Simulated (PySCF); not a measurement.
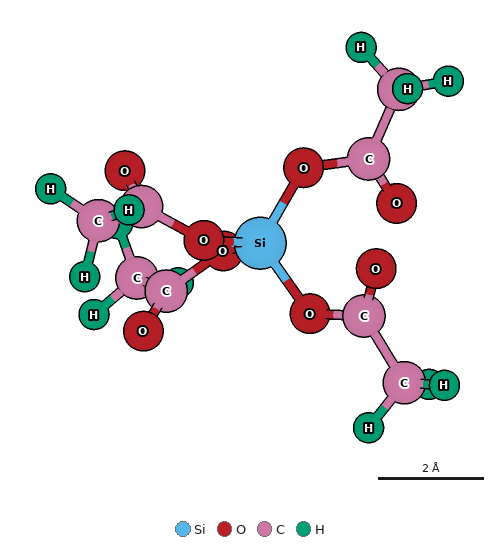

Fig. 1: The structure as given in the input (ball-and-stick view, seen at a tilt). Bond lengths as drawn: C–C 1.49 Å, C–H 1.10 Å, C–O 1.20 to 1.35 Å and O–Si 1.66 Å.

# C$_{8}$H$_{12}$O$_{8}$Si: excited-state calculation

The run: excited-state calculation of C$_{8}$H$_{12}$O$_{8}$Si (Si(OAc)4), SMILES CC(=O)O[Si](OC(C)=O)(OC(C)=O)OC(C)=O. Method and program: TDDFT wB97X-D/def2-SVPD, vertical, gas phase, core orbitals frozen in the response (PySCF 2.14.0).

The geometry comes from this level: PBE0-D3(BJ)/def2-SVP. It belongs to a series of runs on one base structure; here: ligand (all four): Me to OAc1.

### The input
```
{"job": {"kind": "uv", "xc": "wB97X-D", "basis": "def2-SVPD", "ip": false, "nstates": 10}, "charge": 0, "multiplicity": 1}
Si    -0.003335    -0.019497    -0.027352
O     -0.151465     0.146813     1.620268
C     -1.182304    -0.355956     2.339050
C     -0.958648    -0.202545     3.807510
O     -2.134091    -0.867141     1.816955
H     -1.847307    -0.530201     4.357433
H     -0.714168     0.842219     4.045048
H     -0.090363    -0.814981     4.093856
O      1.610358     0.150767    -0.387355
C      2.237770     1.348799    -0.451385
C      3.639273     1.211473    -0.947449
O      1.688772     2.371904    -0.148152
H      4.150211     2.178923    -0.900266
H      3.608162     0.850243    -1.986458
H      4.175227     0.456277    -0.355474
O     -0.989766     1.125192    -0.717193
C     -0.805778     1.639140    -1.957091
C     -1.700076     2.808327    -2.207170
O      0.001166     1.187189    -2.720781
H     -1.615090     3.129062    -3.250846
H     -1.394485     3.625482    -1.536184
H     -2.738981     2.551401    -1.958111
O     -0.484556    -1.496629    -0.615778
C     -0.254108    -2.668428     0.023446
C     -1.007240    -3.794966    -0.603197
O      0.464758    -2.739832     0.981390
H     -0.729857    -4.742037    -0.128349
H     -0.809969    -3.826074    -1.683912
H     -2.083661    -3.607134    -0.471904
```

The first line tells a small driver script what to run in PySCF; the rest is the geometry in Å.

Hardware: 2 CPU threads, shared host.

Launch command:
```bash
OMP_NUM_THREADS=2 python <driver script> task.json out
```

### What the program printed
```
coarse grid: 26440 points
cycle   1  E = -1201.7367136354  dE =  3.545e+00  |g| = 1.836e+00  |ddm| = 1.124e+01
cycle   2  E = -1201.3672621046  dE =  3.695e-01  |g| = 2.425e+00  |ddm| = 1.012e+01
cycle   3  E = -1202.3850897411  dE = -1.018e+00  |g| = 2.640e-01  |ddm| = 5.253e+00
cycle   4  E = -1202.3965360203  dE = -1.145e-02  |g| = 1.031e-01  |ddm| = 7.715e-01
cycle   5  E = -1202.3984616744  dE = -1.926e-03  |g| = 1.943e-02  |ddm| = 2.467e-01
cycle   6  E = -1202.3985569266  dE = -9.525e-05  |g| = 6.173e-03  |ddm| = 8.565e-02
cycle   7  E = -1202.3985692931  dE = -1.237e-05  |g| = 1.327e-03  |ddm| = 2.944e-02
cycle   8  E = -1202.3985701560  dE = -8.629e-07  |g| = 5.106e-04  |ddm| = 7.694e-03
final grid: 255720 points
cycle   9  E = -1202.6047195852  dE = -2.120e-04  |g| = 7.091e-03  |ddm| = 3.566e-01
cycle  10  E = -1202.6047245236  dE = -4.938e-06  |g| = 6.251e-03  |ddm| = 6.742e-02
cycle  11  E = -1202.6047313982  dE = -6.875e-06  |g| = 1.337e-03  |ddm| = 1.294e-02
cycle  12  E = -1202.6047316999  dE = -3.018e-07  |g| = 6.921e-04  |ddm| = 5.002e-03
cycle  13  E = -1202.6047318022  dE = -1.023e-07  |g| = 1.792e-04  |ddm| = 2.194e-03
cycle  14  E = -1202.6047318092  dE = -6.941e-09  |g| = 4.799e-05  |ddm| = 5.089e-04
cycle  15  E = -1202.6047318101  dE = -9.568e-10  |g| = 1.222e-05  |ddm| = 2.221e-04
```

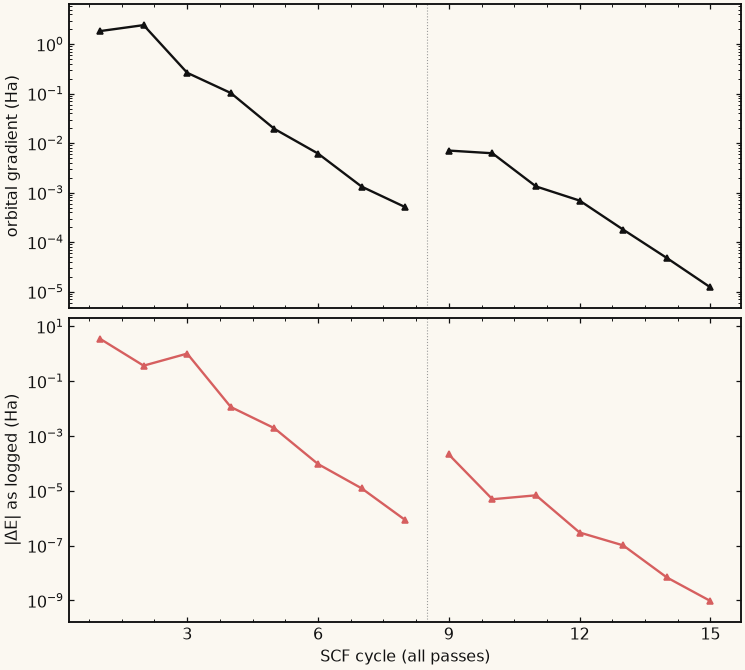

Fig. 2: Convergence of the self-consistent field: orbital gradient and size of the energy change against the SCF cycle. The dotted line marks the change from a coarse to the final integration grid. The first 8 cycles use a coarse grid, the final grid takes over at cycle 9, and the field converges after 15 cycles in all.

```
converged SCF energy = -1202.6047318101

Static polarisability (au): isotropic 136.846, principal 131.877 132.239 146.423

Singlet excitations
state   eV       nm        f      main configurations
  1   5.8378    212.4   0.00001   H->L+2 0.23, H-2->L 0.23, H-1->L+1 0.21
  2   5.8460    212.1   0.00120   H-1->L+1 0.28, H-2->L 0.25, H-3->L+2 0.19
  3   5.8571    211.7   0.00067   H->L 0.24, H-3->L 0.24, H-2->L+2 0.22
  4   5.8577    211.7   0.00066   H->L+1 0.25, H-3->L+1 0.24, H-1->L+2 0.21
  5   7.9058    156.8   0.00016   H->L+2 0.39, H-2->L 0.15, H-1->L+1 0.14
  6   7.9416    156.1   0.00245   H-3->L+2 0.26, H->L+3 0.23, H-2->L 0.17
  7   7.9672    155.6   0.01303   H-1->L+2 0.30, H->L 0.15, H-2->L+3 0.12
  8   7.9687    155.6   0.01230   H-2->L+2 0.28, H->L+1 0.13, H-1->L+3 0.12
  9   8.3944    147.7   0.03515   H-4->L 0.29, H-2->L+4 0.13, H-7->L 0.12
 10   8.3972    147.6   0.03553   H-4->L+1 0.28, H-1->L+4 0.13, H-7->L+1 0.12

Triplet excitations (Tamm-Dancoff, eV): 5.3558 5.3630 5.3682 5.3692
```

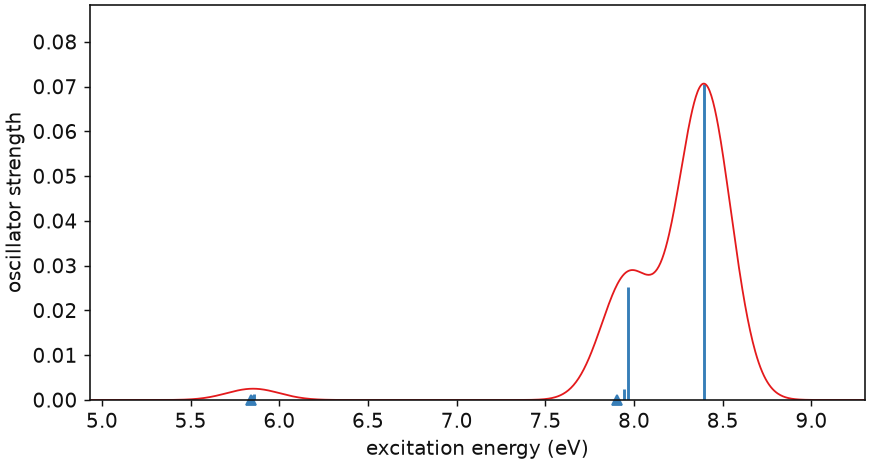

Fig. 3: Computed excitations as sticks (degenerate states added up, dark ones marked on the axis), with a Gaussian envelope of 0.35 eV full width at half maximum, scaled to the tallest. Of the 10 states the lowest lies at 5.84 eV (f = 0.000); the strongest line is at 8.40 eV, or 148 nm (f = 0.071, summed over 2 states that lie within 0.004 eV).

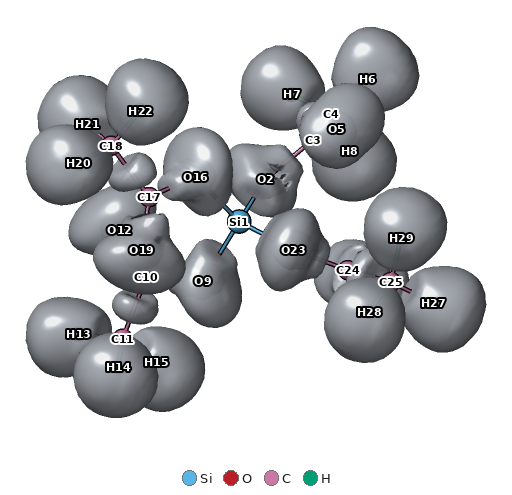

Fig. 4: Isosurface of the electron localisation function at 0.75 (grey), seen at an oblique angle. Core shells and regions of very low density are left out. Values along some short contacts: C–O (1.20 Å): the ELF peaks at about 0.85 between the atoms; a multiple bond by its length, whose ELF region spreads away from the axis. C–C (1.49 Å): the ELF peaks at about 0.95 between the atoms (a covalent bond).

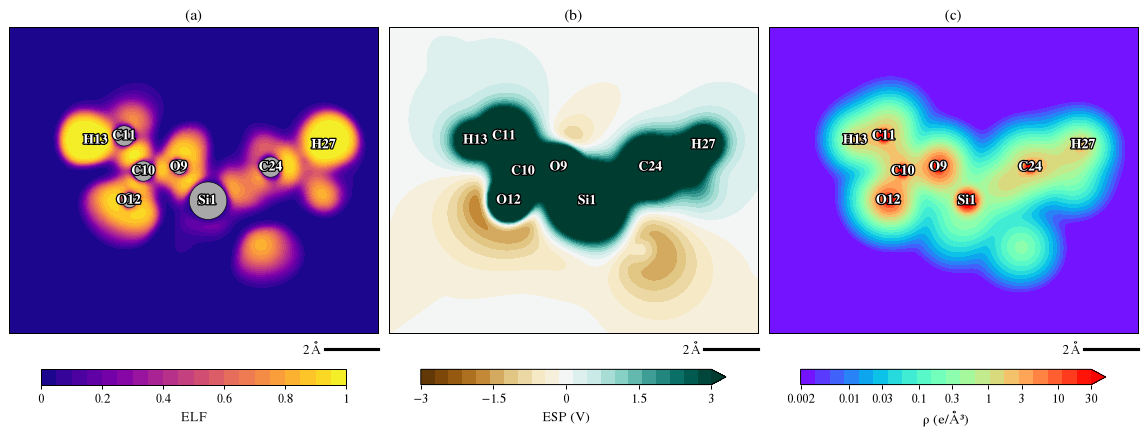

Fig. 5: (a) electron localisation function; (b) electrostatic potential; (c) total electron density on the plane of atoms O9, C10 and C11. Grey discs, where drawn, cover atomic cores. The section cuts through Si, O, C and H sites. C–O (1.20 Å): ρ at the midpoint is about 3.4 e/Å³; the ELF peaks at about 0.85 between the atoms (a multiple bond by its length, whose ELF region spreads away from the axis). C–O (1.35 Å): ρ is about 2.4 e/Å³ halfway, with its minimum of 1.9 e/Å³ about 0.5 Å from C; the ELF peaks at about 0.90 between the atoms (a shared but strongly polarised pair).

### Key numbers

| quantity | value |
| --- | --- |
| outcome | converged |
| total energy | −1202.604732 hartree |
| HOMO | −10.31 eV |
| LUMO | 1.44 eV |
| dipole moment | 0.15 D |
| mean polarisability | 136.85 a.u. |
| lowest singlet excitation | 5.84 eV |
| wall time | 7.6 min (CPU time 16 min) |
| peak memory | 3.8 GiB |

Hardware used: 2 threads of Intel Xeon Platinum 8259CL. The machine was shared with other jobs.
